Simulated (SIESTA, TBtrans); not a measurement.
# 5 atomic layers of ZnSe(001), Se-terminated, between Pd(100) leads (relaxed at zero bias, lead layers held): electron transport, part 2 of 3

A study of how the conductance of 5 atomic layers of ZnSe(001), Se-terminated, between Pd(100) leads (relaxed at zero bias, lead layers held) changes with the level of theory. The current runs along the third cell vector; the first and last atoms are layers of the leads.

SIESTA 5.4.2 and TBtrans 5.4.2; PBE, numerical atomic orbitals (DZP), PseudoDojo norm-conserving files converted to PSML; other levels are named step by step (the session's first sound run).

So far. Step 2 (Relaxing the channel): The path lists 4 of the run's 5 geometries; the energy of the last one is missing from the table. From the first geometry to the last the energy changes by -0.138 eV. Step 3 (One principal layer of the lead): SIESTA lists orbital radii in bohr. The longest on the lead's atoms, 7.50 bohr, is 3.97 Å, so two such orbitals overlap up to 7.94 Å; the nearest atoms of layers two apart are 10.05 Å apart.

In doubt: a PseudoDojo file used here is known to give poor structures and forces, which bears on pressures, cells, forces and phonons.

## Step 4: Self-consistent junction, 0 V, case PBE, DZP, periodic

This step: PBE, numerical atomic orbitals (DZP), PseudoDojo norm-conserving files converted to PSML; periodic run of the junction (SIESTA 5.4.2).

System of this step: 5 atomic layers of ZnSe(001), Se-terminated, between Pd(100) leads as built, then relaxed. The cell holds 31 atoms: 26 Pd, 3 Se and 2 Zn. Its edges and angles: a = 3.940 Å, b = 3.940 Å, c = 33.136 Å, α = 90.0°, β = 90.0°, γ = 90.0°. Regions: left electrode layer, 8 atoms (8 Pd); scattering region, 15 atoms (10 Pd, 3 Se and 2 Zn); right electrode layer, 8 atoms (8 Pd). The structure's axis is c.

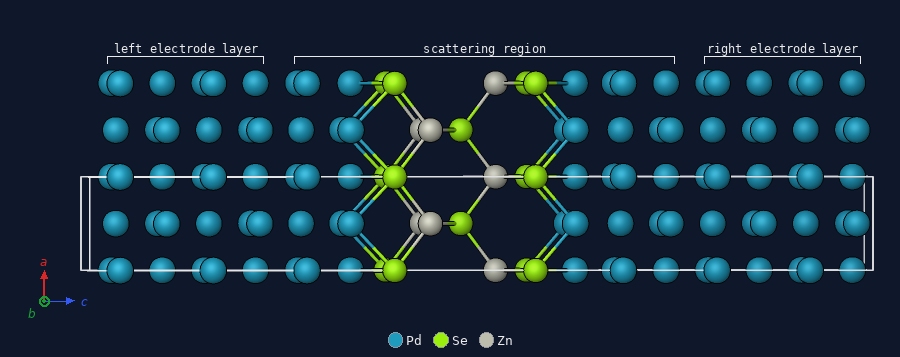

The cell of this step (palladium blue, selenium green, zinc light grey). 2×1×1 cells are drawn. Some periodic images of atoms are drawn too.

The junction runs as a periodic cell, and its Hamiltonian is saved for the transmission.

The input, DEV.fdf:

```
SystemLabel DEV
NumberOfAtoms 31
NumberOfSpecies 3
%block ChemicalSpeciesLabel
  1 46 Pd
  2 34 Se
  3 30 Zn
%endblock ChemicalSpeciesLabel
LatticeConstant 1.0 Ang
%block LatticeVectors
  3.940000 0.000000 0.000000
  0.000000 3.940000 0.000000
  0.000000 0.000000 33.135640
%endblock LatticeVectors
AtomicCoordinatesFormat Ang
%block AtomicCoordinatesAndAtomicSpecies
  0.000000 0.000000 0.985000 1
  1.970000 1.970000 0.985000 1
  1.970000 0.000000 2.955000 1
  0.000000 1.970000 2.955000 1
  0.000000 0.000000 4.925000 1
  1.970000 1.970000 4.925000 1
  1.970000 0.000000 6.895000 1
  0.000000 1.970000 6.895000 1
  -0.000000 0.000000 8.887994 1
  1.970000 1.970000 8.823023 1
  1.970000 -0.000000 10.749972 1
  -0.000000 1.970000 10.914048 1
  0.000000 -0.000000 12.601397 2
  1.970000 -0.000000 14.110800 3
  1.970000 1.970000 15.583261 2
  0.000000 1.970000 17.054998 3
  0.000000 0.000000 18.565119 2
  1.970000 -0.000000 20.250161 1
  -0.000000 1.970000 20.414387 1
  0.000000 0.000000 22.276835 1
  1.970000 1.970000 22.340901 1
  1.970000 -0.000000 24.275267 1
  -0.000000 1.970000 24.268308 1
  0.000000 0.000000 26.240640 1
  1.970000 1.970000 26.240640 1
  1.970000 0.000000 28.210640 1
  0.000000 1.970000 28.210640 1
  0.000000 0.000000 30.180640 1
  1.970000 1.970000 30.180640 1
  1.970000 0.000000 32.150640 1
  0.000000 1.970000 32.150640 1
%endblock AtomicCoordinatesAndAtomicSpecies
XC.Functional GGA
XC.Authors PBE
PAO.BasisSize DZP
PAO.EnergyShift 0.01 Ry
PAO.SplitNorm 0.15
Mesh.Cutoff 300 Ry
ElectronicTemperature 300 K
Spin non-polarized
MaxSCFIterations 200
SCF.MustConverge true
SCF.DM.Tolerance 0.0001
SCF.H.Tolerance 0.001 eV
SCF.Mixer.Method Pulay
SCF.Mixer.Weight 0.05
SCF.Mixer.History 10
WriteMullikenPop 1
%block kgrid.MonkhorstPack
  8 0 0 0.0
  0 8 0 0.0
  0 0 2 0.0
%endblock kgrid.MonkhorstPack
%block TS.Elecs
  Left
  Right
%endblock TS.Elecs
%block TS.Elec.Left
  HS ELEC.TSHS
  DM-init bulk
  chemical-potential Left
  semi-inf-direction -A3
  electrode-position 1
  bulk true
  Eta 0.0001 eV
  Out-of-core true
  tbt.Out-of-core false
%endblock TS.Elec.Left
%block TS.Elec.Right
  HS ELEC.TSHS
  DM-init bulk
  chemical-potential Right
  semi-inf-direction +A3
  electrode-position end -1
  bulk true
  Eta 0.0001 eV
  Out-of-core true
  tbt.Out-of-core false
%endblock TS.Elec.Right
%block TS.ChemPots
  Left
  Right
%endblock TS.ChemPots
%block TS.ChemPot.Left
  mu V/2
  contour.eq
    begin
      C-Left
      T-Left
    end
%endblock TS.ChemPot.Left
%block TS.Contour.C-Left
  part circle
  from -150.0 eV + V/2 to -10 kT + V/2
  points 40
  method g-legendre
%endblock TS.Contour.C-Left
%block TS.Contour.T-Left
  part tail
  from prev to inf
  points 10
  method g-fermi
%endblock TS.Contour.T-Left
%block TS.ChemPot.Right
  mu -V/2
  contour.eq
    begin
      C-Right
      T-Right
    end
%endblock TS.ChemPot.Right
%block TS.Contour.C-Right
  part circle
  from -150.0 eV - V/2 to -10 kT - V/2
  points 40
  method g-legendre
%endblock TS.Contour.C-Right
%block TS.Contour.T-Right
  part tail
  from prev to inf
  points 10
  method g-fermi
%endblock TS.Contour.T-Right
TS.Elecs.Neglect.Principal true
TS.Contours.Eq.Pole 2.5 eV
%block TS.Contours.nEq
  neq
%endblock TS.Contours.nEq
%block TS.Contour.nEq.neq
  part line
  from -|V|/2 - 5 kT to |V|/2 + 5 kT
  delta 0.02 eV
  method mid-rule
%endblock TS.Contour.nEq.neq
Diag.ParallelOverK true
SaveElectrostaticPotential true
DM.UseSaveDM true
SolutionMethod diagon
TS.HS.Save true
```

The run is started by

```console
> OMP_NUM_THREADS=1 mpirun -n 4 siesta DEV.fdf > periodic.scf0.out
```

The log of the run:

```text
[set-up: chosen lines alone; mixer, timer, moment and ruler lines and repeats of a warning are left out throughout]
                           *  WELCOME TO SIESTA  *
reinit: Reading from file DEV.fdf
reinit: System Label: DEV
Semicore shell(s) with  8 electrons included in the valence for Pd
Semicore shell(s) with 10 electrons included in the valence for Se
Semicore shell(s) with  8 electrons included in the valence for Zn
# WARNING: This information might be incomplete!
siesta: System type = bulk
initatomlists: Number of atoms, orbitals, and projectors:     31   586   558
redata: Spin configuration                          = none
redata: Mesh Cutoff                                 =   300.0000 Ry
redata: Max. number of SCF Iter                     =      200
Total number of electrons:   556.000000
siesta: k-grid: Number of k-points = 77
Attempting to read DM from file... Failed...
InitMesh: MESH = 48 x 48 x 360 = 829440
InitMesh: Mesh cutoff (required, used) =   300.000   326.224 Ry
[...]
iscf     Eharris(eV)        E_KS(eV)     FreeEng(eV)     dDmax    Ef(eV) dHmax(eV)
   scf:    1   -90858.476974  -108400.673118  -108400.684713  1.952652 -3.420462755.714669
   scf:    2   770500.619804   153637.363930   153637.325391108.061309  5.934730**********
   scf:    3  -118496.290960  -110021.797341  -110021.875217107.318713 -1.614678417.599535
   scf:    4  -114975.507282  -116087.558790  -116087.656816  2.285716 -3.550792225.150969
   scf:    5  -114343.022991  -116490.942592  -116491.042763  1.456793 -3.875646164.395757
   scf:    6  -116632.712503  -116770.603942  -116770.717627  0.151275 -3.894412117.852212
   scf:    7  -116636.620721  -116992.236419  -116992.369039  0.297592 -3.969434 63.729490
   scf:    8  -116329.729821  -116894.284822  -116894.406608  0.321420 -4.071938 86.900673
   scf:    9  -115600.987350  -116360.518727  -116360.602863  0.220408 -4.177416162.305501
   scf:   10  -116373.951197  -116962.957742  -116963.065815  0.319554 -4.345340 84.136628
   scf:   11  -116576.067198  -116801.113197  -116801.215660  0.107081 -4.382087132.336015
   scf:   12  -116683.522799  -116916.024677  -116916.126838  0.258241 -4.495019 63.064992
   scf:   13  -116917.268122  -116998.011034  -116998.113523  0.218593 -4.793463 55.363276
   scf:   14  -116972.184506  -117005.172897  -117005.294447  0.097886 -4.733245 73.405131
   scf:   15  -117072.121639  -117041.408642  -117041.531764  0.050638 -4.620487 57.382478
   scf:   16  -117081.055153  -117066.440751  -117066.575727  0.062871 -4.647613 40.732402
   scf:   17  -117093.165572  -117081.758839  -117081.899185  0.036746 -4.661723 25.962388
   scf:   18  -117103.215788  -117097.663945  -117097.803971  0.048137 -4.742096  6.140118
   scf:   19  -117096.791565  -117097.379827  -117097.520647  0.012625 -4.749054  5.401736
   scf:   20  -117096.422971  -117098.105877  -117098.245921  0.017305 -4.771842  4.968962
   scf:   21  -117098.643262  -117098.442077  -117098.582677  0.008549 -4.775777  2.451231
   scf:   22  -117098.368828  -117098.527700  -117098.668129  0.008606 -4.770189  1.278584
   scf:   23  -117098.132560  -117098.451291  -117098.592151  0.007458 -4.780369  2.474396
   scf:   24  -117098.592070  -117098.541801  -117098.682808  0.003139 -4.780719  0.966343
   scf:   25  -117098.561457  -117098.554365  -117098.695690  0.002355 -4.786008  0.429023
   scf:   26  -117098.559072  -117098.557768  -117098.699338  0.001692 -4.787233  0.138843
   scf:   27  -117098.558520  -117098.558367  -117098.700190  0.001552 -4.788061  0.109220
   scf:   28  -117098.558667  -117098.558550  -117098.700478  0.000525 -4.788472  0.082510
   scf:   29  -117098.558295  -117098.558492  -117098.700811  0.002053 -4.791224  0.043616
   scf:   30  -117098.558284  -117098.558399  -117098.700859  0.000670 -4.792172  0.035559
   scf:   31  -117098.558188  -117098.558300  -117098.700873  0.000546 -4.793659  0.031801
   scf:   32  -117098.558149  -117098.558230  -117098.700891  0.000391 -4.794699  0.017041
   scf:   33  -117098.558168  -117098.558204  -117098.700901  0.000245 -4.795002  0.005527
   scf:   34  -117098.558194  -117098.558199  -117098.700906  0.000081 -4.795226  0.004988
   scf:   35  -117098.558191  -117098.558195  -117098.700908  0.000056 -4.795381  0.005500
   scf:   36  -117098.558193  -117098.558195  -117098.700911  0.000083 -4.795572  0.006086
   scf:   37  -117098.558166  -117098.558182  -117098.700912  0.000107 -4.795813  0.008953
   scf:   38  -117098.558210  -117098.558198  -117098.700915  0.000084 -4.795909  0.002701
   scf:   39  -117098.558203  -117098.558201  -117098.700916  0.000038 -4.795938  0.001780
   scf:   40  -117098.558216  -117098.558209  -117098.700916  0.000042 -4.795881  0.003903
   scf:   41  -117098.558199  -117098.558204  -117098.700917  0.000058 -4.795925  0.001919
   scf:   42  -117098.558203  -117098.558203  -117098.700917  0.000012 -4.795934  0.001496
   scf:   43  -117098.558198  -117098.558201  -117098.700917  0.000015 -4.795959  0.001833
   scf:   44  -117098.558201  -117098.558201  -117098.700917  0.000010 -4.795972  0.001640
   scf:   45  -117098.558205  -117098.558203  -117098.700917  0.000035 -4.796000  0.001363
   scf:   46  -117098.558213  -117098.558208  -117098.700917  0.000026 -4.795957  0.000733
SCF Convergence by DM+H criterion
max |DM_out - DM_in|         :     0.0000258157
max |H_out - H_in|      (eV) :     0.0007328769
SCF cycle converged after 46 iterations
[...]
siesta: E_KS(eV) =          -117098.5582
[...]
Max    0.080467    constrained
[...]
siesta: Final energy (eV):
siesta:  Band Struct. =  -18657.562542
siesta:       Kinetic =   43578.820439
siesta:       Hartree =   50029.808088
siesta:         Edftu =       0.000000
siesta:       Eso     =       0.000000
siesta:    Ext. field =       0.000000
siesta:         Exch. =  -17147.984586
siesta:         Corr. =   -1014.000390
siesta:     Bulk bias =       0.000000
siesta:   Exch.-corr. =  -18161.984976
siesta:  Ion-electron = -147155.787160
siesta:       Ion-ion =  -45389.414600
siesta:       Ekinion =       0.000000
siesta: D3 dispersion =       0.000000
siesta:         Total = -117098.558208
siesta:         Fermi =      -4.795957
siesta: Atomic forces (eV/Ang):
siesta:      1   -0.000000   -0.000000    0.022874
siesta:      2    0.000000    0.000000    0.000972
siesta:      3   -0.000000    0.000000    0.022866
siesta:      4    0.000000   -0.000000   -0.011823
siesta:      5   -0.000000    0.000000   -0.061184
siesta:      6   -0.000000   -0.000000    0.045065
siesta:      7   -0.000000    0.000000   -0.024479
siesta:      8   -0.000000   -0.000000   -0.075458
siesta:      9   -0.000000    0.000000   -0.070563
siesta:     10   -0.000000    0.000000    0.029657
siesta:     11   -0.000000    0.000000   -0.044810
siesta:     12   -0.000000   -0.000000    0.080467
siesta:     13   -0.000000    0.000000   -0.066928
siesta:     14   -0.000000    0.000000    0.012136
siesta:     15   -0.000000    0.000000    0.001128
siesta:     16    0.000000   -0.000000    0.020250
siesta:     17   -0.000000    0.000000    0.049499
siesta:     18   -0.000000   -0.000000   -0.073746
siesta:     19    0.000000    0.000000    0.058798
siesta:     20   -0.000000   -0.000000    0.076665
siesta:     21    0.000000   -0.000000   -0.002852
siesta:     22   -0.000000   -0.000000    0.033306
siesta:     23    0.000000   -0.000000    0.044471
siesta:     24    0.000000    0.000000    0.064440
siesta:     25   -0.000000    0.000000   -0.041544
siesta:     26   -0.000000    0.000000    0.008269
siesta:     27   -0.000000    0.000000   -0.025040
siesta:     28    0.000000    0.000000   -0.012949
siesta:     29    0.000000   -0.000000    0.008963
siesta:     30    0.000000    0.000000   -0.021299
siesta:     31    0.000000   -0.000000    0.006824
siesta: ----------------------------------------
siesta:    Tot   -0.000000    0.000000    0.053975
[...]
WARNING: BASIS_ENTHALPY and BASIS_HARRIS_ENTHALPY files are deprecated. They will be removed in future releases.
[...]
Mulliken Atomic Populations:
Atom #   charge [q] valence [e]  Species
     1     0.000248   17.999752  Pd
     2    -0.001358   18.001358  Pd
     3    -0.000296   18.000296  Pd
     4     0.001671   17.998329  Pd
     5     0.001790   17.998210  Pd
     6    -0.001028   18.001028  Pd
     7     0.002044   17.997956  Pd
     8     0.012927   17.987073  Pd
     9    -0.107143   18.107143  Pd
    10    -0.009508   18.009508  Pd
    11    -0.047021   18.047021  Pd
    12    -0.072865   18.072865  Pd
    13    -0.080709   16.080709  Se
    14     0.547764   19.452236  Zn
    15    -0.493658   16.493658  Se
    16     0.547694   19.452306  Zn
    17    -0.080388   16.080388  Se
    18    -0.073152   18.073152  Pd
    19    -0.046402   18.046402  Pd
    20    -0.107686   18.107686  Pd
    21    -0.008761   18.008761  Pd
    22     0.013175   17.986825  Pd
    23     0.002274   17.997726  Pd
    24     0.000615   17.999385  Pd
    25    -0.002155   18.002155  Pd
    26     0.002494   17.997506  Pd
    27     0.000998   17.999002  Pd
    28    -0.000344   18.000344  Pd
    29    -0.001935   18.001935  Pd
    30     0.000337   17.999663  Pd
    31     0.000378   17.999622  Pd
--------------------
 Total     0.000000
[...]
Job completed
Job completed
```

Wall time 12 min (4 MPI ranks of Arm Neoverse V2, shared host); peak memory 1.5 GiB.

Numbers from this step:

```yaml
free_energy: -117098.7009 eV
fermi_energy: -4.796 eV
orbitals: 586
lead_step: -0.003696 eV
```

This run is periodic; the leads' self-energies come in only at the next step. Counted from each run's Fermi level, the end layer's on-site energies lie 0.0037 eV from those of the bulk electrode, a small step on average.

## Step 5: Transmission at zero bias, case PBE, DZP, periodic

This step: PBE, numerical atomic orbitals (DZP), PseudoDojo norm-conserving files converted to PSML; Hamiltonian of the periodic cell between leads' self-energies (TBtrans 5.4.2).

T(E) comes from the Green function of the saved Hamiltonian with both leads attached, energy by energy.

The input, TBT.fdf:

```
TS.Voltage 0 eV
TBT.HS DEV.TSHS
%block TBT.k
  14 0 0 0.0
  0 14 0 0.0
  0 0 1 0.0
%endblock TBT.k
%block TBT.Contour.line
  from -1.02 eV to 1.02 eV
  delta 0.04 eV
  method mid-rule
%endblock TBT.Contour.line
TBT.T.Bulk true
TBT.DOS.Gf true
TBT.T.Eig 0
TBT.Elecs.Eta 0.0001 eV
%include DEV.fdf
```

The run is started by

```console
> OMP_NUM_THREADS=1 mpirun -n 4 tbtrans TBT.fdf > periodic.tbt0.out
```

The log of the run:

```text
[set-up: chosen lines alone; mixer, timer, moment and ruler lines and repeats of a warning are left out throughout]
                           *  WELCOME TO TBtrans  *
reinit: Reading from file TBT.fdf
reinit: System Label: DEV
tbt: Number of transport k-points = 100
tbt: Electronic temperature (reference)             =  300.0000 K
tbt: No applied bias
tbt:           >> Electrodes <<
tbt: >> Left
tbt:   Chemical shift                               =    0.000000 eV
tbt:   Electronic temperature                       =  300.000000 K
tbt:   Electrode self-energy imaginary Eta          =  0.1000E-03 eV
tbt: >> Right
tbt:   Chemical shift                               =    0.000000 eV
tbt:   Electronic temperature                       =  300.000000 K
tbt:   Electrode self-energy imaginary Eta          =  0.1000E-03 eV
ts:              >> TBtrans contour <<
 Left principal cell is perfect!
 Right principal cell is perfect!
Region (15): [A]-device
  [ 9 -- 23 ]
  [ 1 -- 8 ]
  [ 9 -- 14 ]
  [ 24 -- 31 ]
  [ 17 -- 23 ]
Region (3): [TRI] device region
tbt: [memory] sum of electrode and sparse: 13.341 MB
tbt: Estimated file size of DEV.TBT.nc: 11.469 MB
[...]
Currents (ensure entire Fermi function window):
Left -> Right, V [V] / I [A]:  0.00000     V /  0.00000     A
Left -> Right, V [V] / P [W]:  0.00000     V /  0.00000     W
```

Elapsed: 6.9 min, on 4 MPI ranks; peak memory 0.23 GiB.

Numbers from this step:

- transmission at the Fermi level: 0.2561
- open channels of the lead: 3.163
- conductance: 0.2761 G₀
- conductance per area: 1.38e14 S/m²

One spin. The transmission by energy, zero at the Fermi level:

| energy (eV) | transmission |
| --- | --- |
| -1.000 | 0.114 |
| -0.880 | 0.140 |
| -0.840 | 0.164 |
| -0.760 | 0.148 |
| -0.640 | 0.168 |
| -0.520 | 0.227 |
| -0.400 | 0.269 |
| -0.280 | 0.317 |
| -0.240 | 0.334 |
| -0.160 | 0.316 |
| -0.080 | 0.323 |
| -0.040 | 0.317 |
| 0.000 | 0.256 |
| 0.040 | 0.270 |
| 0.160 | 0.202 |
| 0.280 | 0.123 |
| 0.360 | 0.130 |
| 0.400 | 0.0936 |
| 0.440 | 0.116 |
| 0.520 | 0.0751 |
| 0.640 | 0.0719 |
| 0.760 | 0.0745 |
| 0.880 | 0.0799 |
| 1.000 | 0.0876 |

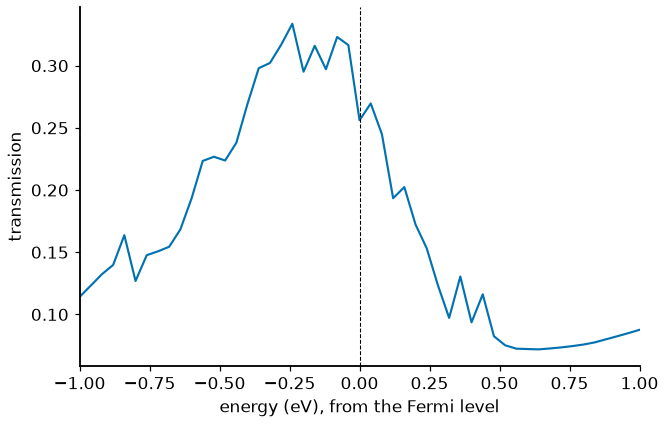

Transmission against energy.

At the mean Fermi level; k in fractions of b1, b2. Transmission by k, the first 40 of 100 rows:

| k1 | k2 | weight | t |
| --- | --- | --- | --- |
| -0.4286 | 0 | 0.0102 | 0.1791 |
| -0.3571 | 0 | 0.0102 | 0.1391 |
| -0.2857 | 0 | 0.0102 | 0.01658 |
| -0.2143 | 0 | 0.0102 | 0.6849 |
| -0.1429 | 0 | 0.0102 | 0.5646 |
| -0.07143 | 0 | 0.0102 | 0.6751 |
| 0 | 0 | 0.005102 | 0.6132 |
| 0.5 | 0 | 0.005102 | 0.1903 |
| -0.4286 | 0.07143 | 0.0102 | 0.209 |
| -0.3571 | 0.07143 | 0.0102 | 0.1265 |
| -0.2857 | 0.07143 | 0.0102 | 0.1254 |
| -0.2143 | 0.07143 | 0.0102 | 0.5616 |
| -0.1429 | 0.07143 | 0.0102 | 0.1636 |
| -0.07143 | 0.07143 | 0.0102 | 0.6628 |
| 0 | 0.07143 | 0.0102 | 0.6773 |
| 0.07143 | 0.07143 | 0.0102 | 0.6628 |
| 0.1429 | 0.07143 | 0.0102 | 0.1636 |
| 0.2143 | 0.07143 | 0.0102 | 0.5616 |
| 0.2857 | 0.07143 | 0.0102 | 0.1254 |
| 0.3571 | 0.07143 | 0.0102 | 0.1265 |
| 0.4286 | 0.07143 | 0.0102 | 0.209 |
| 0.5 | 0.07143 | 0.0102 | 0.2242 |
| -0.4286 | 0.1429 | 0.0102 | 0.1348 |
| -0.3571 | 0.1429 | 0.0102 | 0.05994 |
| -0.2857 | 0.1429 | 0.0102 | 0.2156 |
| -0.2143 | 0.1429 | 0.0102 | 0.423 |
| -0.1429 | 0.1429 | 0.0102 | 0.7207 |
| -0.07143 | 0.1429 | 0.0102 | 0.1781 |
| 0 | 0.1429 | 0.0102 | 0.5506 |
| 0.07143 | 0.1429 | 0.0102 | 0.1781 |
| 0.1429 | 0.1429 | 0.0102 | 0.7207 |
| 0.2143 | 0.1429 | 0.0102 | 0.423 |
| 0.2857 | 0.1429 | 0.0102 | 0.2156 |
| 0.3571 | 0.1429 | 0.0102 | 0.05994 |
| 0.4286 | 0.1429 | 0.0102 | 0.1348 |
| 0.5 | 0.1429 | 0.0102 | 0.09088 |
| -0.4286 | 0.2143 | 0.0102 | 0.8027 |
| -0.3571 | 0.2143 | 0.0102 | 0.05698 |
| -0.2857 | 0.2143 | 0.0102 | 0.2568 |
| -0.2143 | 0.2143 | 0.0102 | 0.514 |

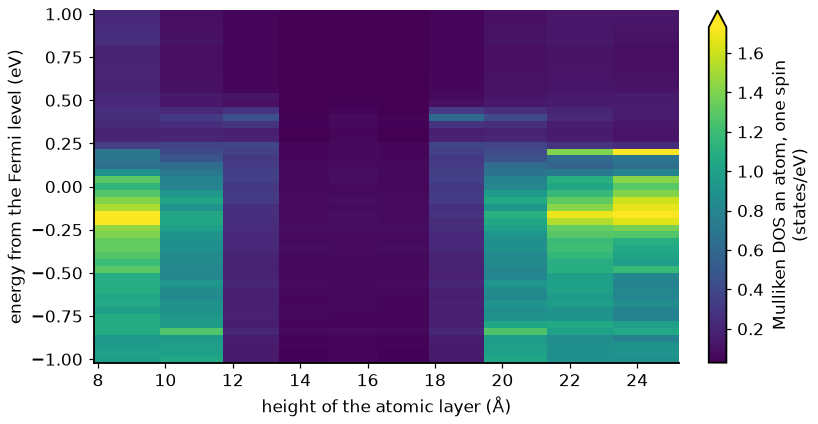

Mulliken DOS an atom, one spin over height of the atomic layer and energy from the Fermi level.

One spin. Table of open channels of the lead by energy, zero at the Fermi level:

| energy (eV) | open channels of the lead |
| --- | --- |
| -1.000 | 4.45 |
| -0.920 | 4.53 |
| -0.800 | 4.30 |
| -0.720 | 4.36 |
| -0.600 | 4.65 |
| -0.520 | 4.45 |
| -0.400 | 4.77 |
| -0.320 | 4.73 |
| -0.200 | 4.65 |
| -0.120 | 4.61 |
| 0.000 | 3.16 |
| 0.120 | 1.98 |
| 0.200 | 1.68 |
| 0.320 | 1.19 |
| 0.400 | 1.23 |
| 0.480 | 1.31 |
| 0.600 | 1.29 |
| 0.720 | 1.33 |
| 0.800 | 1.33 |
| 0.880 | 1.45 |
| 1.000 | 1.45 |

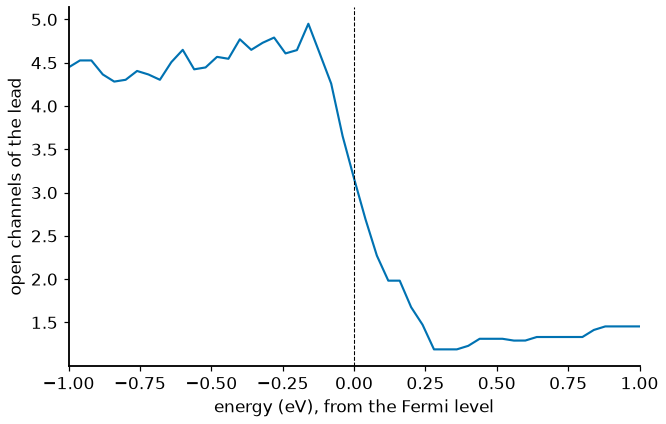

Open channels of the lead, plotted against energy.

One spin; device region. Density of states, device against energy, zero at the Fermi level; read off at these points:

| energy (eV) | density of states, device (states/eV) |
| --- | --- |
| -1.000 | 10.0 |
| -0.880 | 9.46 |
| -0.840 | 11.9 |
| -0.760 | 9.69 |
| -0.640 | 9.35 |
| -0.520 | 9.60 |
| -0.400 | 10.8 |
| -0.280 | 12.2 |
| -0.160 | 15.6 |
| -0.040 | 12.4 |
| 0.000 | 10.9 |
| 0.040 | 11.6 |
| 0.160 | 6.62 |
| 0.200 | 12.5 |
| 0.280 | 2.29 |
| 0.400 | 3.85 |
| 0.520 | 1.83 |
| 0.640 | 1.43 |
| 0.760 | 1.36 |
| 0.880 | 1.59 |
| 1.000 | 1.53 |

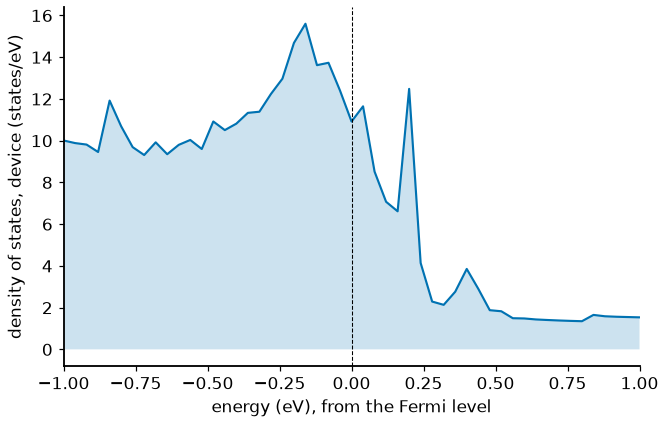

Density of states, device against energy.

The conductance is 0.276 G0. By hand: With G0 = 2e²/h = 77.48 µS, G = 0.276 × 77.48 µS = 21.4 µS, a resistance of 46.7 kΩ a cell. Per area that is a resistance of 0.00726 Ω µm², or 6.63 fΩ m² once the contact resistance of the lead's 3.189 channels (thermal mean) is taken off.

[end of part 2 of 3]

[Logs are printed without paths, hosts, clocks, repeated set-up lines and the standing remarks that a program may print on its own settings, such as how far it seeks lower states.]

[Hosts, paths, dates, database ids (printed as entryN), source tags and the programs' standing remarks are cut or masked in the printed files.]

[The hand estimate by Mott's formula is printed only where it lies within 25 % of the full integral.]
